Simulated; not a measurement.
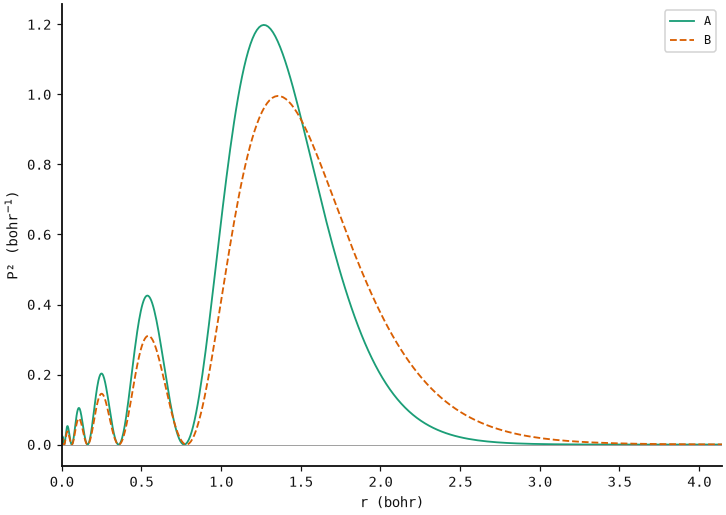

Two charge states of uranium were computed: U¹²⁺ in [Xe] 4f14 5d10 6s1 6p1 (high spin); U⁺ in [Xe] 4f14 5d10 5f4 6s2 6p5 7s2 (high spin). Level of theory: scalar-relativistic Kohn-Sham, r2SCAN, spin-polarised, spherical densities, finite nucleus. Computed with the in-house radial solver.

The plot shows P² of the 6s up orbital in both runs (large components where relativistic).

**Assign A and B.**

A is U¹²⁺ in [Xe] 4f14 5d10 6s1 6p1 (high spin) (⟨r⟩ = 1.31 bohr, eigenvalue −208.5 eV); B is U⁺ in [Xe] 4f14 5d10 5f4 6s2 6p5 7s2 (high spin) (⟨r⟩ = 1.48 bohr, eigenvalue −57.1 eV). Fewer electrons screen less, so the orbital shrinks.

Of two timed runs behind this, the shorter took 0.41 s of wall time and the longer 0.47 s, on one thread (processor not recorded).
